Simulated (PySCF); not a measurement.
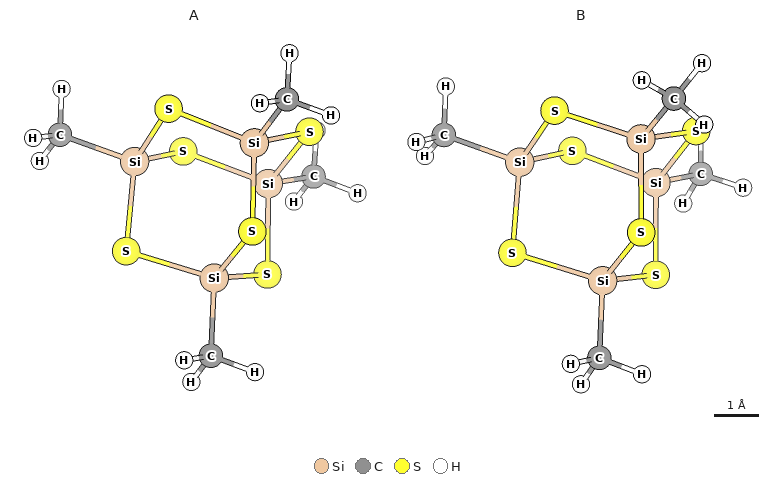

Two geometries of C₄H₁₂S₆Si₄, drawn at one scale. One is the start of a relaxation, the other its converged end. Style: ball-and-stick. Shown from a free direction.

These are results of PBE0-D3(BJ)/def2-SVP geometry optimisation, gas phase (PySCF 2.14.0, density-fitted response routines), not measurements. 

**Which one is relaxed?**

Structure A is the relaxed one. The start comes from GFN2-xTB. Its atoms were then displaced at random by about 0.03 Å. The energy falls by 0.985 eV in 11 geometry steps. An H atom moves most after the best rigid fit: 0.63 Å. Largest moves by element: H 0.63 Å, Si 0.11 Å, C 0.11 Å, S 0.09 Å. Some distances before and after: S–Si 2.280 → 2.146 Å, S–Si 2.256 → 2.146 Å, C–H 1.019 → 1.101 Å, S–Si 2.224 → 2.147 Å. Among the angles between lasting bonds that change: S–Si–S 104.5° → 112.1°, H–C–H 101.7° → 109.1°, C–Si–S 112.6° → 106.6°. Among other motions, torsion angles change about C–Si by about 35°. The run took 5.6 min on 2 threads of AMD EPYC 9R45 96-Core Processor, with other jobs on the host.
